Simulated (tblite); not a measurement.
C₂H₇ClSi₂: geometry relaxation

C₂H₇ClSi₂, computed with GFN2-xTB geometry optimisation, gas phase (tblite 0.8.0).

It belongs to a series of runs on one base structure; here: constitutional isomer.

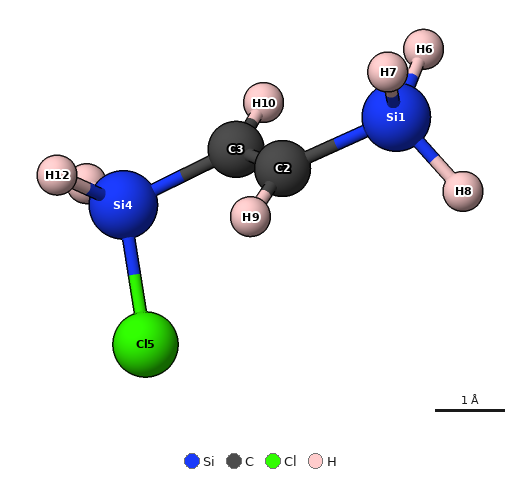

Fig. 1: The starting structure (ball-and-stick view, seen at a tilt; atoms are numbered from 1 in the order of the input). Bond lengths as drawn: Cl–Si 2.08 Å, C–C 1.35 Å, C–H 1.09 to 1.10 Å, C–Si 1.84 Å and H–Si 1.45 to 1.50 Å.

**Input file**
```
{"job": {"kind": "relax", "xc": "GFN2-xTB", "basis": "xTB"}, "charge": 0, "multiplicity": 1}
Si    -2.251000    -0.148200    -0.016500
C     -0.452400     0.023500    -0.388300
C      0.459600     0.024000     0.602700
Si     2.221300     0.204200     0.101100
Cl     2.557600    -1.254100    -1.341100
H     -2.556700    -0.134800     1.405500
H     -2.897400     1.026800    -0.683000
H     -2.751900    -1.335200    -0.707700
H     -0.076900     0.109700    -1.416400
H      0.165900    -0.061000     1.646400
H      3.081700     0.055200     1.285300
H      2.501500     1.489300    -0.514100
```

The first line tells a small driver script what to run in tblite; the rest is the geometry in Å.

Run on 1 CPU thread, shared host.

Run as:
```bash
OMP_NUM_THREADS=1 python <driver script> task.json out
```

**The program's output**
```
step      E/eV     max force
  0    -431.44053    1.424
  1    -431.49824    0.853
  2    -431.53280    0.534
  3    -431.55002    0.452
  4    -431.56623    0.336
  5    -431.57785    0.302
  6    -431.58685    0.215
  7    -431.59339    0.215
  8    -431.59932    0.183
  9    -431.60384    0.197
 10    -431.60711    0.154
 11    -431.60985    0.154
 12    -431.61249    0.188
 13    -431.61521    0.186
 14    -431.61765    0.191
 15    -431.61923    0.133
 16    -431.62031    0.095
 17    -431.62126    0.102
 18    -431.62195    0.073
 19    -431.62236    0.055
 20    -431.62268    0.057
 21    -431.62310    0.076
 22    -431.62381    0.118
 23    -431.62473    0.124
 24    -431.62551    0.079
 25    -431.62592    0.047
 26    -431.62619    0.044
 27    -431.62648    0.051
 28    -431.62680    0.047
 29    -431.62709    0.048
 30    -431.62733    0.045
 31    -431.62757    0.046
 32    -431.62783    0.048
 33    -431.62806    0.050
 34    -431.62827    0.050
 35    -431.62848    0.048
 36    -431.62869    0.037
 37    -431.62886    0.033
 38    -431.62901    0.036
 39    -431.62922    0.050
 40    -431.62956    0.064
 41    -431.62998    0.069
 42    -431.63027    0.046
 43    -431.63037    0.021
 44    -431.63041    0.020
 45    -431.63046    0.023
 46    -431.63056    0.035
 47    -431.63071    0.041
 48    -431.63084    0.032
 49    -431.63093    0.025
 50    -431.63099    0.022
 51    -431.63110    0.033
 52    -431.63132    0.049
 53    -431.63173    0.066
 54    -431.63235    0.113
 55    -431.63317    0.151
 56    -431.63421    0.163
 57    -431.63557    0.152
 58    -431.63744    0.144
 59    -431.63806    0.176
 60    -431.64049    0.142
 61    -431.64200    0.077
 62    -431.64313    0.099
 63    -431.64425    0.109
 64    -431.64617    0.119
 65    -431.64880    0.089
 66    -431.64510    0.359
 67    -431.65132    0.109
 68    -431.65208    0.086
 69    -431.65279    0.091
 70    -431.65334    0.057
 71    -431.65366    0.045
 72    -431.65422    0.044
 73    -431.65440    0.034
 74    -431.65460    0.036
 75    -431.65472    0.033
 76    -431.65488    0.029
 77    -431.65504    0.029
 78    -431.65514    0.019
 79    -431.65517    0.009
```

**Trajectory as extended XYZ (Å, eV, eV/Å), 18 of the 80 frames kept, from step=0 to step=79**
```
12
Properties=species:S:1:pos:R:3:forces:R:3 step=0 energy=-431.44053
Si   -2.2510   -0.1482   -0.0165   -1.1070   0.4900  -0.7490
C    -0.4524    0.0235   -0.3883    0.8900  -0.0430   0.5940
C     0.4596    0.0240    0.6027   -0.7600   0.0170  -0.5400
Si    2.2213    0.2042    0.1011    1.2140  -0.4340  -0.0910
Cl    2.5576   -1.2541   -1.3411    0.0130   0.4920   0.5270
H    -2.5567   -0.1348    1.4055    0.0620  -0.0640   0.1120
H    -2.8974    1.0268   -0.6830    0.1030  -0.3040   0.2790
H    -2.7519   -1.3352   -0.7077   -0.0480  -0.1320   0.1050
H    -0.0769    0.1097   -1.4164   -0.3490  -0.0450   0.4360
H     0.1659   -0.0610    1.6464   -0.0570   0.0240  -0.3010
H     3.0817    0.0552    1.2853    0.0240  -0.1390  -0.2130
H     2.5015    1.4893   -0.5141    0.0160   0.1390  -0.1590
12
Properties=species:S:1:pos:R:3:forces:R:3 step=5 energy=-431.57785
Si   -2.3062   -0.1290   -0.0548   -0.0090  -0.0150  -0.0370
C    -0.4646    0.0167   -0.3561    0.1850   0.0350  -0.0630
C     0.4811    0.0294    0.5822   -0.2710  -0.0010   0.0360
Si    2.2856    0.1927    0.1004   -0.0850   0.2020   0.2080
Cl    2.5770   -1.2181   -1.2970    0.2120  -0.1580  -0.1130
H    -2.5486   -0.1429    1.3884   -0.0460  -0.0250  -0.0180
H    -2.9204    1.0414   -0.6776   -0.1250   0.0450  -0.0110
H    -2.7676   -1.3593   -0.6987   -0.0810  -0.0160   0.0290
H    -0.1186    0.1042   -1.3823   -0.1940  -0.0230  -0.0370
H     0.1618   -0.0561    1.6139    0.1600   0.0320   0.0250
H     3.1146    0.0278    1.2835    0.1720  -0.1030   0.0020
H     2.5071    1.4927   -0.5279    0.0820   0.0270  -0.0210
12
Properties=species:S:1:pos:R:3:forces:R:3 step=9 energy=-431.60384
Si   -2.3245   -0.1252   -0.0720   -0.0210   0.0010   0.0730
C    -0.4743    0.0184   -0.3543   -0.1010   0.0160  -0.0300
C     0.4744    0.0360    0.5787    0.0630   0.0390  -0.0180
Si    2.2929    0.2121    0.1262    0.0210  -0.1260  -0.1310
Cl    2.6280   -1.2196   -1.2851    0.0940   0.1070   0.1360
H    -2.5554   -0.1513    1.3733   -0.0690   0.0010  -0.0010
H    -2.9570    1.0552   -0.6782   -0.0170  -0.1100   0.0260
H    -2.7920   -1.3708   -0.6895   -0.0410   0.0750   0.0000
H    -0.1656    0.0987   -1.3887    0.0510   0.0060  -0.0920
H     0.1839   -0.0480    1.6167   -0.0120   0.0240   0.0520
H     3.1634   -0.0045    1.2821   -0.0220  -0.0010  -0.0940
H     2.5273    1.4982   -0.5354    0.0550  -0.0320   0.0810
12
Properties=species:S:1:pos:R:3:forces:R:3 step=14 energy=-431.61765
Si   -2.3338   -0.1264   -0.0610   -0.0220   0.0290  -0.0340
C    -0.4848    0.0261   -0.3608    0.0290  -0.0080  -0.0040
C     0.4724    0.0478    0.5673   -0.0150  -0.0170  -0.0210
Si    2.2945    0.2039    0.1188    0.0260   0.0390   0.0560
Cl    2.6927   -1.2101   -1.2588    0.0660  -0.1260  -0.1270
H    -2.5840   -0.1553    1.3760   -0.0300   0.0010   0.0880
H    -2.9876    1.0348   -0.6736   -0.0090  -0.0190   0.0150
H    -2.8204   -1.3568   -0.6867   -0.0100  -0.0150  -0.0120
H    -0.1806    0.0968   -1.4023   -0.0020   0.0030   0.0570
H     0.1949   -0.0319    1.6133   -0.0260   0.0380  -0.0780
H     3.1811   -0.0225    1.2545   -0.0290  -0.0010   0.0570
H     2.5567    1.4931   -0.5127    0.0240   0.0760   0.0030
12
Properties=species:S:1:pos:R:3:forces:R:3 step=19 energy=-431.62236
Si   -2.3414   -0.1262   -0.0536    0.0190  -0.0130   0.0180
C    -0.4899    0.0269   -0.3630    0.0120  -0.0020  -0.0070
C     0.4753    0.0496    0.5562    0.0090   0.0000  -0.0160
Si    2.3042    0.2012    0.1132   -0.0020  -0.0110  -0.0210
Cl    2.7292   -1.2222   -1.2663    0.0010   0.0410   0.0140
H    -2.5998   -0.1562    1.3877    0.0100   0.0010  -0.0210
H    -3.0030    1.0264   -0.6695   -0.0100   0.0250   0.0110
H    -2.8320   -1.3531   -0.6871    0.0140  -0.0050   0.0160
H    -0.1858    0.0963   -1.4026   -0.0360  -0.0140  -0.0290
H     0.1921   -0.0173    1.6002    0.0280   0.0110  -0.0060
H     3.1792   -0.0296    1.2595   -0.0490  -0.0020   0.0250
H     2.5730    1.5035   -0.5007    0.0050  -0.0320   0.0150
12
Properties=species:S:1:pos:R:3:forces:R:3 step=23 energy=-431.62473
Si   -2.3418   -0.1262   -0.0472   -0.0060   0.0490  -0.0630
C    -0.4915    0.0257   -0.3698   -0.0130   0.0030  -0.0170
C     0.4803    0.0505    0.5430   -0.0230   0.0110  -0.0190
Si    2.3116    0.1946    0.1052   -0.0490   0.0390   0.1070
Cl    2.7530   -1.2161   -1.2707    0.0170  -0.0190  -0.0390
H    -2.6048   -0.1562    1.3898    0.0170  -0.0010   0.0420
H    -3.0136    1.0281   -0.6589    0.0310  -0.0330   0.0320
H    -2.8318   -1.3538   -0.6797    0.0110  -0.0070   0.0110
H    -0.2043    0.0895   -1.4163    0.0040  -0.0260   0.0410
H     0.2024   -0.0034    1.5910    0.0270  -0.0050  -0.0630
H     3.1552   -0.0352    1.2774   -0.0370  -0.0090  -0.0190
H     2.5864    1.5019   -0.4897    0.0210  -0.0010  -0.0120
12
Properties=species:S:1:pos:R:3:forces:R:3 step=28 energy=-431.62680
Si   -2.3450   -0.1232   -0.0444    0.0060  -0.0290   0.0320
C    -0.4988    0.0252   -0.3790    0.0200  -0.0050  -0.0070
C     0.4783    0.0543    0.5265   -0.0010   0.0060   0.0090
Si    2.3105    0.1947    0.1080    0.0090   0.0030  -0.0420
Cl    2.7733   -1.2086   -1.2773   -0.0050   0.0300   0.0270
H    -2.6008   -0.1559    1.3959    0.0250   0.0020   0.0070
H    -3.0171    1.0290   -0.6462   -0.0190   0.0360  -0.0160
H    -2.8278   -1.3556   -0.6709   -0.0120  -0.0130  -0.0020
H    -0.2145    0.0770   -1.4248    0.0050  -0.0090  -0.0300
H     0.2115    0.0060    1.5752   -0.0440  -0.0010   0.0170
H     3.1283   -0.0439    1.2942   -0.0020  -0.0170   0.0000
H     2.6032    1.5003   -0.4832    0.0160  -0.0030   0.0040
12
Properties=species:S:1:pos:R:3:forces:R:3 step=33 energy=-431.62806
Si   -2.3469   -0.1244   -0.0390    0.0120   0.0110  -0.0240
C    -0.5010    0.0222   -0.3902   -0.0120  -0.0130  -0.0020
C     0.4745    0.0601    0.5169   -0.0040  -0.0050  -0.0030
Si    2.3096    0.1986    0.1063   -0.0060   0.0010   0.0230
Cl    2.7891   -1.1961   -1.2765   -0.0060  -0.0140  -0.0170
H    -2.5865   -0.1553    1.4059    0.0240   0.0010  -0.0290
H    -3.0220    1.0339   -0.6378    0.0150  -0.0410   0.0240
H    -2.8306   -1.3597   -0.6636   -0.0130   0.0230   0.0180
H    -0.2183    0.0634   -1.4379   -0.0070   0.0030   0.0110
H     0.2014    0.0133    1.5652   -0.0130   0.0200  -0.0130
H     3.1075   -0.0580    1.3026    0.0080  -0.0020   0.0000
H     2.6243    1.5014   -0.4777    0.0000   0.0150   0.0120
12
Properties=species:S:1:pos:R:3:forces:R:3 step=37 energy=-431.62886
Si   -2.3432   -0.1253   -0.0402   -0.0070  -0.0220   0.0150
C    -0.5011    0.0167   -0.3975    0.0020   0.0090  -0.0090
C     0.4714    0.0622    0.5123   -0.0020   0.0070  -0.0120
Si    2.3079    0.2020    0.1089    0.0080  -0.0160  -0.0120
Cl    2.7923   -1.1904   -1.2788   -0.0190   0.0120   0.0060
H    -2.5687   -0.1543    1.4055    0.0140   0.0000   0.0040
H    -3.0218    1.0307   -0.6295   -0.0130   0.0170  -0.0120
H    -2.8369   -1.3585   -0.6558   -0.0220  -0.0110  -0.0040
H    -0.2204    0.0561   -1.4447    0.0170  -0.0070  -0.0140
H     0.1884    0.0220    1.5580    0.0200   0.0150   0.0000
H     3.0980   -0.0667    1.3070    0.0170   0.0030   0.0110
H     2.6355    1.5049   -0.4712   -0.0160  -0.0080   0.0280
12
Properties=species:S:1:pos:R:3:forces:R:3 step=42 energy=-431.63027
Si   -2.3416   -0.1326   -0.0407   -0.0060   0.0370  -0.0260
C    -0.5023    0.0107   -0.4187    0.0080  -0.0070   0.0010
C     0.4666    0.0715    0.4945    0.0110   0.0080   0.0080
Si    2.3090    0.1994    0.1147   -0.0050   0.0130   0.0340
Cl    2.7936   -1.1763   -1.2841   -0.0020  -0.0190  -0.0230
H    -2.5281   -0.1533    1.4098   -0.0070  -0.0090   0.0230
H    -3.0293    1.0276   -0.6161    0.0030  -0.0110  -0.0030
H    -2.8646   -1.3616   -0.6413    0.0060  -0.0040  -0.0010
H    -0.2181    0.0361   -1.4657   -0.0020  -0.0210   0.0050
H     0.1790    0.0517    1.5398    0.0060   0.0010  -0.0060
H     3.0871   -0.0831    1.3200   -0.0100  -0.0050  -0.0200
H     2.6499    1.5091   -0.4384   -0.0030   0.0170   0.0070
12
Properties=species:S:1:pos:R:3:forces:R:3 step=46 energy=-431.63056
Si   -2.3413   -0.1296   -0.0421    0.0070  -0.0210   0.0240
C    -0.5009    0.0093   -0.4180   -0.0020   0.0000   0.0050
C     0.4674    0.0726    0.4958   -0.0070  -0.0040  -0.0030
Si    2.3087    0.2008    0.1162    0.0050  -0.0050  -0.0340
Cl    2.7885   -1.1776   -1.2869   -0.0100   0.0210   0.0120
H    -2.5273   -0.1548    1.4108   -0.0050   0.0010  -0.0200
H    -3.0287    1.0280   -0.6185   -0.0070   0.0140  -0.0100
H    -2.8631   -1.3610   -0.6412    0.0090   0.0120   0.0020
H    -0.2161    0.0313   -1.4648    0.0020  -0.0150   0.0020
H     0.1792    0.0523    1.5405    0.0010   0.0100   0.0080
H     3.0876   -0.0842    1.3181    0.0090  -0.0110   0.0050
H     2.6473    1.5123   -0.4359   -0.0010   0.0000   0.0100
12
Properties=species:S:1:pos:R:3:forces:R:3 step=51 energy=-431.63110
Si   -2.3397   -0.1284   -0.0407   -0.0090   0.0130  -0.0220
C    -0.5009    0.0023   -0.4260   -0.0020  -0.0110   0.0040
C     0.4664    0.0789    0.4875    0.0050   0.0000   0.0120
Si    2.3097    0.2019    0.1157   -0.0070   0.0030   0.0320
Cl    2.7855   -1.1658   -1.2936    0.0060   0.0000  -0.0300
H    -2.5126   -0.1571    1.4118   -0.0140   0.0130   0.0160
H    -3.0347    1.0277   -0.6166    0.0210  -0.0120   0.0130
H    -2.8700   -1.3576   -0.6329    0.0010  -0.0170  -0.0150
H    -0.2157    0.0020   -1.4730   -0.0020  -0.0040   0.0060
H     0.1771    0.0757    1.5323   -0.0030   0.0170   0.0020
H     3.0813   -0.1025    1.3192   -0.0010  -0.0040  -0.0110
H     2.6549    1.5221   -0.4097    0.0060   0.0010  -0.0070
12
Properties=species:S:1:pos:R:3:forces:R:3 step=56 energy=-431.63421
Si   -2.3404   -0.1307   -0.0415    0.0250  -0.0320   0.0130
C    -0.4987   -0.0414   -0.4245    0.0310  -0.0470   0.0260
C     0.4642    0.0904    0.4883   -0.0270   0.1600  -0.0110
Si    2.3067    0.2093    0.1222    0.0190  -0.0380  -0.0230
Cl    2.7477   -1.0938   -1.3592    0.0100   0.0330  -0.0390
H    -2.5128   -0.1394    1.4135   -0.0210  -0.0090  -0.0290
H    -3.0195    1.0324   -0.6171    0.0050   0.0100  -0.0160
H    -2.8663   -1.3600   -0.6406   -0.0270   0.0100   0.0210
H    -0.2061   -0.1373   -1.4657   -0.0030  -0.0010   0.0320
H     0.1703    0.2004    1.5261   -0.0180  -0.0440  -0.0010
H     3.0835   -0.1873    1.2932    0.0100   0.0070   0.0280
H     2.6725    1.5569   -0.3207   -0.0030  -0.0500   0.0010
12
Properties=species:S:1:pos:R:3:forces:R:3 step=60 energy=-431.64049
Si   -2.3388   -0.1423   -0.0413   -0.0080  -0.0320   0.0420
C    -0.4933   -0.1114   -0.4066   -0.0070   0.1090   0.0230
C     0.4596    0.1572    0.4852    0.0300  -0.1350  -0.0300
Si    2.3080    0.2065    0.1288   -0.0120   0.0480  -0.0670
Cl    2.7195   -0.9817   -1.4562   -0.0250   0.0420   0.0130
H    -2.5373   -0.1147    1.4106   -0.0070  -0.0540  -0.0290
H    -2.9912    1.0351   -0.6179    0.0140   0.0120  -0.0570
H    -2.8703   -1.3638   -0.6499   -0.0610   0.0090   0.0460
H    -0.1965   -0.3133   -1.4286    0.0400  -0.0250  -0.0410
H     0.1534    0.3491    1.5051    0.0090   0.0600   0.0630
H     3.0843   -0.2950    1.2580   -0.0090  -0.0170   0.0440
H     2.7037    1.5737   -0.2133    0.0350  -0.0160  -0.0050
12
Properties=species:S:1:pos:R:3:forces:R:3 step=65 energy=-431.64880
Si   -2.3355   -0.1562   -0.0356   -0.0050   0.0600  -0.0650
C    -0.4900   -0.1542   -0.4172   -0.0070  -0.0860   0.0220
C     0.4581    0.1947    0.4520   -0.0140   0.0300  -0.0050
Si    2.3118    0.2101    0.1319   -0.0090  -0.0410   0.0780
Cl    2.7045   -0.8479   -1.5391    0.0090  -0.0090  -0.0420
H    -2.5188   -0.1143    1.4144   -0.0080  -0.0430   0.0410
H    -2.9742    1.0298   -0.6156    0.0300  -0.0090  -0.0390
H    -2.9207   -1.3639   -0.6195   -0.0170  -0.0130   0.0290
H    -0.1833   -0.4969   -1.4011   -0.0030   0.0470   0.0320
H     0.1432    0.5279    1.4344    0.0130  -0.0010   0.0160
H     3.0382   -0.4106    1.2423   -0.0380   0.0050  -0.0410
H     2.7679    1.5810   -0.0730    0.0480   0.0610  -0.0250
12
Properties=species:S:1:pos:R:3:forces:R:3 step=70 energy=-431.65334
Si   -2.3361   -0.1586   -0.0389   -0.0190  -0.0200   0.0150
C    -0.4843   -0.2003   -0.3846   -0.0170  -0.0510   0.0190
C     0.4571    0.2282    0.4554   -0.0020   0.0180   0.0190
Si    2.3116    0.2150    0.1348   -0.0070   0.0200  -0.0280
Cl    2.6764   -0.7413   -1.6078   -0.0070  -0.0020   0.0160
H    -2.5566   -0.1196    1.4089    0.0100  -0.0010  -0.0040
H    -2.9356    1.0324   -0.6463    0.0230   0.0050  -0.0280
H    -2.9354   -1.3648   -0.6126   -0.0120  -0.0030   0.0030
H    -0.1662   -0.6225   -1.3319   -0.0020   0.0370  -0.0160
H     0.1361    0.6388    1.4068    0.0350   0.0010  -0.0060
H     3.0266   -0.4920    1.1964   -0.0140  -0.0050  -0.0040
H     2.8074    1.5841   -0.0063    0.0130   0.0010   0.0140
12
Properties=species:S:1:pos:R:3:forces:R:3 step=74 energy=-431.65460
Si   -2.3383   -0.1643   -0.0374    0.0040  -0.0090  -0.0030
C    -0.4849   -0.2146   -0.3754   -0.0010   0.0360  -0.0010
C     0.4556    0.2342    0.4555    0.0080   0.0090  -0.0080
Si    2.3088    0.2185    0.1309    0.0120   0.0140   0.0050
Cl    2.6709   -0.7248   -1.6174   -0.0050  -0.0110  -0.0030
H    -2.5587   -0.1232    1.4096   -0.0020   0.0120   0.0030
H    -2.9195    1.0303   -0.6588    0.0210  -0.0160  -0.0030
H    -2.9480   -1.3667   -0.6072   -0.0090  -0.0080  -0.0040
H    -0.1620   -0.6278   -1.3253   -0.0210  -0.0130   0.0040
H     0.1418    0.6570    1.4032   -0.0020  -0.0190   0.0100
H     3.0149   -0.5019    1.1900   -0.0090  -0.0080  -0.0080
H     2.8206    1.5825    0.0062    0.0040   0.0140   0.0080
12
Properties=species:S:1:pos:R:3:forces:R:3 step=79 energy=-431.65517
Si   -2.3384   -0.1680   -0.0361    0.0010   0.0010   0.0020
C    -0.4854   -0.2092   -0.3732   -0.0010  -0.0010  -0.0020
C     0.4569    0.2355    0.4575    0.0020  -0.0010   0.0050
Si    2.3095    0.2239    0.1283   -0.0030  -0.0060  -0.0040
Cl    2.6680   -0.7328   -1.6146   -0.0050   0.0080   0.0010
H    -2.5614   -0.1211    1.4103   -0.0060   0.0070  -0.0010
H    -2.9095    1.0263   -0.6658   -0.0010  -0.0030  -0.0030
H    -2.9496   -1.3689   -0.6084    0.0010  -0.0040   0.0070
H    -0.1676   -0.6188   -1.3261    0.0020   0.0040  -0.0060
H     0.1450    0.6446    1.4123    0.0020  -0.0040  -0.0080
H     3.0116   -0.4998    1.1868    0.0060  -0.0040   0.0060
H     2.8221    1.5877    0.0028    0.0030   0.0040   0.0010
```

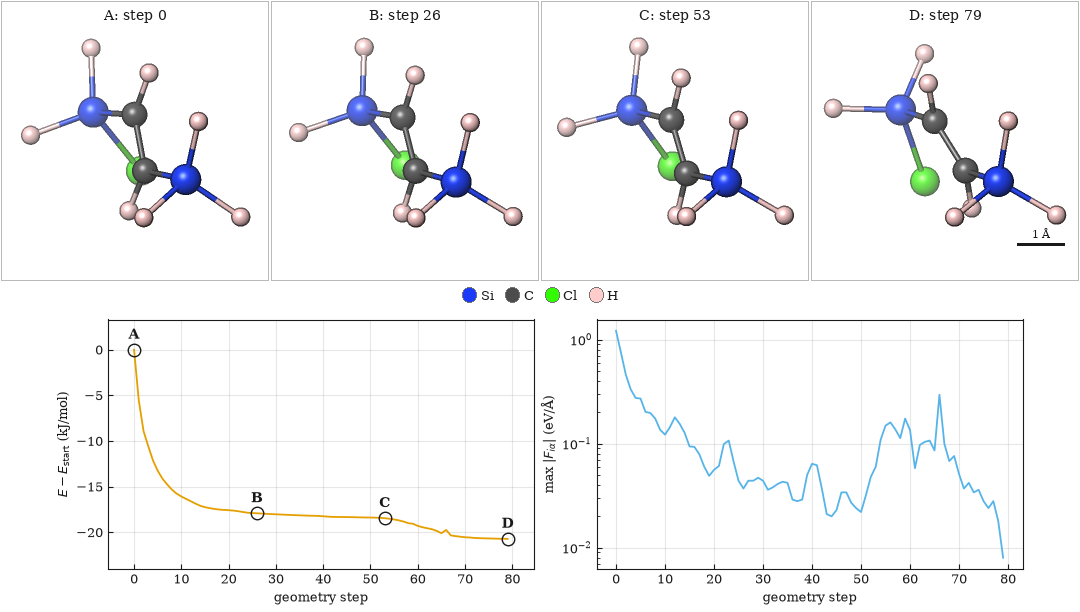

Fig. 2: Frames of the relaxation (ball-and-stick view, seen at an oblique angle) above the curves, on which the letters mark them (steps are counted from 0).

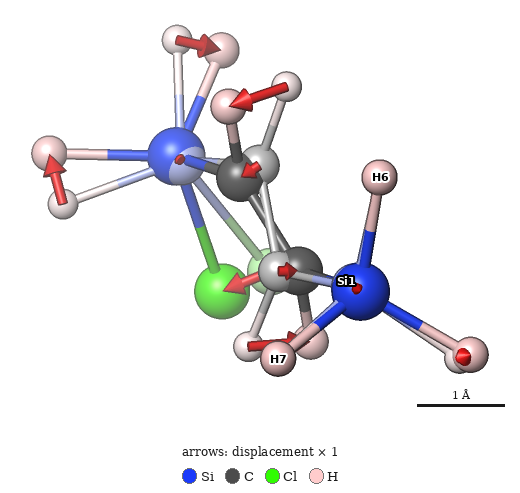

Fig. 3: Start (faint) and end (solid) with the displacements as red arrows, at true length (ball-and-stick view, seen at an oblique angle). The two geometries are laid on each other by the best rigid fit. The largest moves after the best rigid fit, 0.75 Å, are those of H9 and H10. Largest moves by element: H 0.75 Å, Cl 0.61 Å, C 0.26 Å, Si 0.09 Å. Distances before and after: Si4–Cl5 2.078 → 2.020 Å, C3–Si4 1.841 → 1.882 Å, Si1–H7 1.498 → 1.466 Å, C2–C3 1.347 → 1.333 Å. Among the angles that change: C2–C3–Si4 116.6° → 125.8°, Si4–C3–H10 121.8° → 116.1°, Cl5–Si4–H11 113.1° → 107.8°. Over 79 geometry steps the energy falls by 20.7 kJ/mol. Largest force component: 1.2 eV/Å at the start, 0.008 eV/Å at the end. (Atoms are counted from 1 in the order of the input.)

**Key numbers**

- outcome: converged
- total energy: −431.6552 eV
- wall time: 0.84 s
- peak memory: 0.18 GiB

Hardware: one thread of Arm Neoverse N1. The machine was shared with other jobs.
